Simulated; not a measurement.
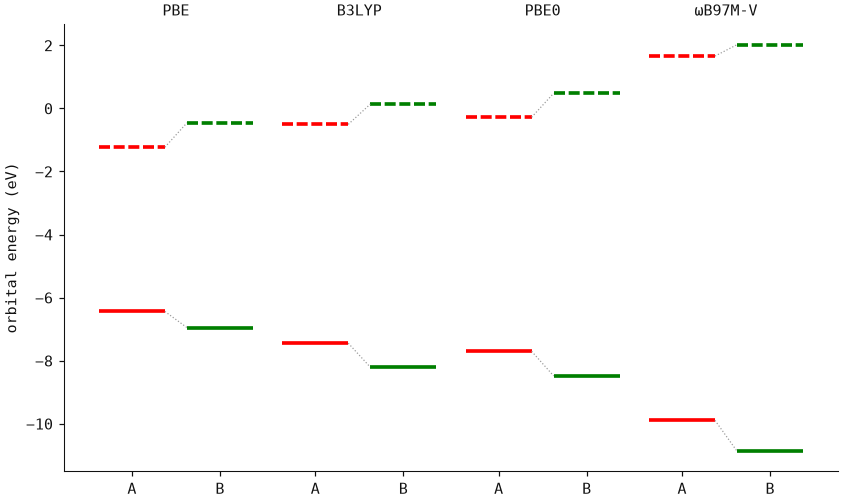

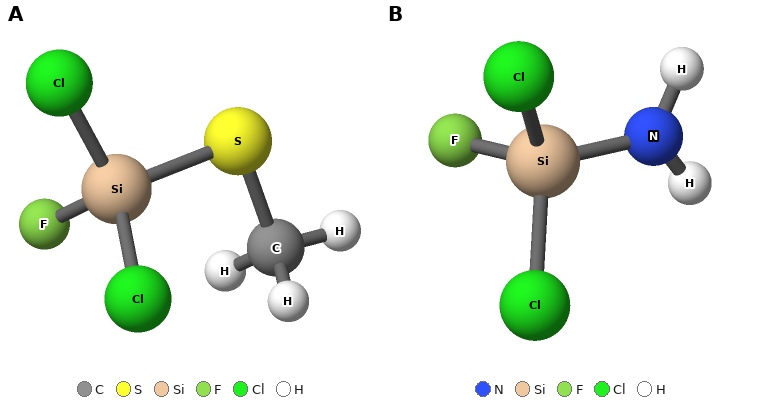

One change: A, CH₃Cl₂FSSi (SMILES CS[Si](F)(Cl)Cl), becomes B, SiNH₂Cl₂F (SMILES N[Si](F)(Cl)Cl). CH₃S (bound through S) on Si is replaced by NH₂. HOMO (solid) and LUMO (dashed) computed in def2-TZVPP at PBE0-D4/def2-TZVP geometries, both minima by their frequencies, gas phase. Empty levels above zero depend strongly on the basis.

### What does the change do to HOMO and LUMO?

PBE: the HOMO falls by 0.51 eV, the LUMO rises by 0.77 eV, and the separation goes from 5.21 to 6.49 eV. B3LYP: the HOMO falls by 0.76 eV, the LUMO rises by 0.64 eV, and the separation goes from 6.94 to 8.34 eV. PBE0: the HOMO falls by 0.78 eV, the LUMO rises by 0.76 eV, and the separation goes from 7.42 to 8.96 eV. ωB97M-V: the HOMO falls by 0.98 eV, the LUMO rises by 0.36 eV, and the separation goes from 11.55 to 12.89 eV.

### Do the functionals agree on the effect?

They agree on the direction for both levels; the HOMO shift lies between −0.98 and −0.51 eV and the LUMO shift between 0.36 and 0.77 eV, while the separations themselves differ by up to 6.4 eV between functionals.

Known limits of this run: one conformer of each flexible molecule.
